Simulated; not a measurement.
# C10H24Cu2N6 (charge −1, doublet): what the fields show

```csv
atom,x (Å),y (Å),z (Å)
Cu,-1.0719,-0.8262,0.3146
N,-0.3702,-0.4204,2.0808
C,-0.3995,-1.4529,3.0920
C,0.1483,0.7688,2.3676
N,0.1112,1.2758,3.6863
C,1.2952,1.7905,4.3147
C,-1.0388,1.0746,4.5236
N,0.6686,1.5433,1.3974
C,0.7508,2.9719,1.5778
Cu,0.8515,0.6561,-0.2502
N,1.0550,-0.2157,-1.9035
C,2.3187,-0.6082,-2.4773
C,-0.0933,-0.7285,-2.3834
N,-0.0971,-1.2651,-3.6908
C,0.3787,-0.4976,-4.8072
C,-0.7928,-2.4870,-3.9864
N,-1.1828,-0.7778,-1.6247
C,-2.4887,-0.7725,-2.2442
H,-1.4012,-1.5868,3.5489
H,0.3296,-1.2702,3.9091
H,-0.1529,-2.4216,2.6146
H,1.1875,2.8458,4.6461
H,2.1335,1.7396,3.6050
H,1.5691,1.1895,5.2104
H,-1.3383,2.0265,5.0082
H,-1.8770,0.7227,3.9020
H,-0.8698,0.3285,5.3322
H,0.5375,3.4822,0.6225
H,1.7569,3.3263,1.9003
H,0.0277,3.3443,2.3305
H,2.7235,0.1237,-3.2138
H,2.2601,-1.5838,-2.9996
H,3.0794,-0.6955,-1.6821
H,-0.4345,-0.3122,-5.5440
H,1.2107,-0.9934,-5.3521
H,0.7386,0.4779,-4.4494
H,-1.0561,-2.9867,-3.0411
H,-1.7286,-2.3316,-4.5688
H,-0.1459,-3.1700,-4.5746
H,-2.9631,-1.7745,-2.2693
H,-3.1628,-0.1337,-1.6406
H,-2.4670,-0.3762,-3.2812
```

Geometry: r2SCAN-D4/def2-SVP; the highest occupied orbital lies above zero, a sign that basis and functional describe the outermost electron poorly.

Method: UKS PBE0-D4/def2-TZVP.

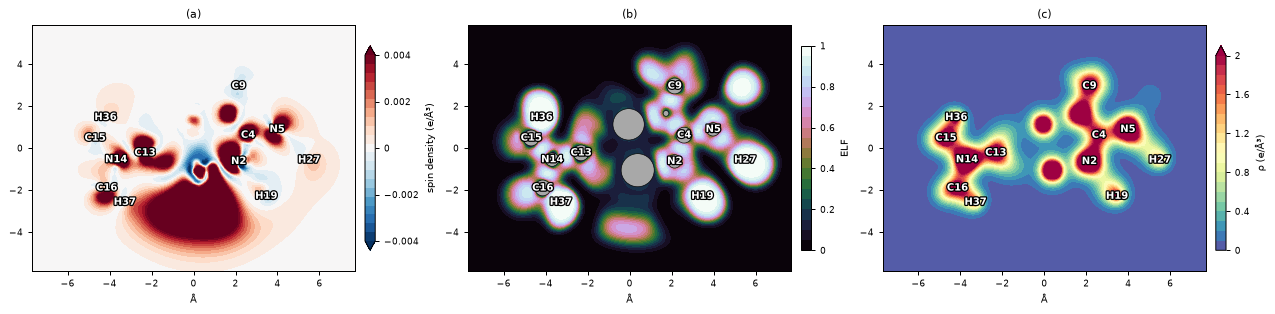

Figure 1. (a) spin density; (b) electron localisation function; (c) electron density on the plane of atoms N14, C15 and H36. Grey discs cover the atomic cores in the ELF map.

Question: Read the bonding off the picture.

Answer: The section cuts through N, C and H sites. C–N (1.33 Å): the density is about 2.5 e/Å³ at the midpoint; the ELF peaks at about 0.90 between the atoms; localised, covalent bonding. C–H (1.10 Å): ρ at the midpoint is about 2 e/Å³; the ELF climbs to about 1 towards the hydrogen, as it does in any bond to H (an ordinary covalent bond to hydrogen). C–N (1.41 Å): the density is about 2.1 e/Å³ at the midpoint; the ELF peaks at about 0.90 between the atoms, as expected for a covalent bond. The unpaired spin (1 electron) lies mostly on Cu1 (about 0.5), in electrons by Hirshfeld's partition.

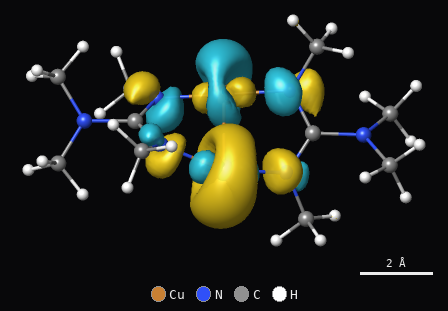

Figure 2. The HOMO (β) at ±0.08 Å⁻³ᐟ² (yellow and cyan are the two phases), seen at an oblique angle.

Question: Describe this orbital and give its energy.

Answer: It lies mainly on Cu1 (about 55 %) and Cu10 (about 25 %). Its energy is −1.16 eV.

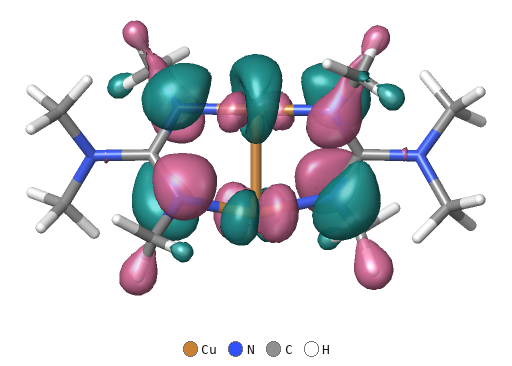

Figure 3. The HOMO−1 (β) at ±0.08 Å⁻³ᐟ² (teal and pink are the two phases), seen across its widest extent.

Question: Where does this orbital lie, and at what energy?

Answer: Its weight (Hirshfeld) is mainly on Cu1 (about 25 %), Cu10 (about 15 %), N2 (about 10 %), N17 (about 10 %), N11 (about 10 %) and N8 (about 10 %). Its energy is −1.88 eV.

The PBE0-D4/def2-TZVP single point behind this (42 atoms in its input) took 8 s on one NVIDIA H100 GPU, with 2 threads of AMD EPYC 7R13. Launch command: `dft run in.yaml --threads 2 --pin off --events-out ev --progress --plain --max-ram 31744MiB --backend cuda --devices 0, --max-vram 18GiB`. The host and GPU were shared, and the program was a development build.
